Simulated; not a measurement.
# Where Li sits on Y(0001)

Li atoms on one face of a Y(0001) slab of four planes, one for every four atoms of the outermost plane. The atoms were relaxed with PBE with D3(BJ) dispersion. Deeper planes are drawn paler.

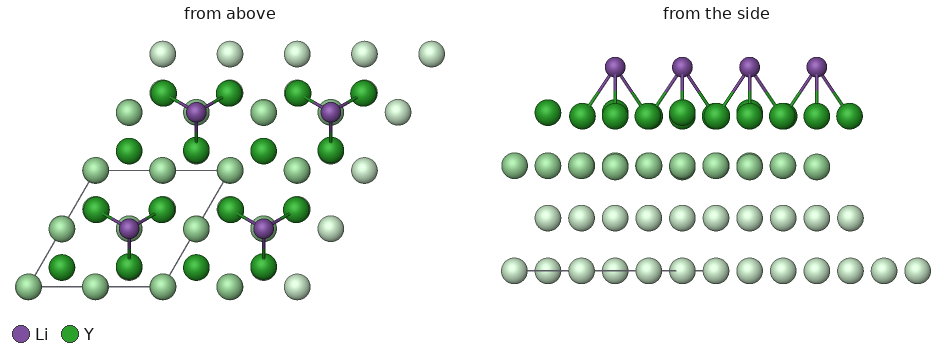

Each Li sits in a hollow between three atoms, 2.62 Å above the outermost plane of Y, with Li–Y distances of 3.36 Å. An atom of the second plane lies straight below, which makes it the hcp hollow. Whether another site would be lower in energy isn't told by this run.

Cost of the run (relaxation of atoms and DOS, PBE-D3(BJ), LiY16, 17 atoms, k-mesh 5×5×1, cutoff 420 eV): 2.1 min of wall time on 4 threads of Arm Neoverse V2, shared host.
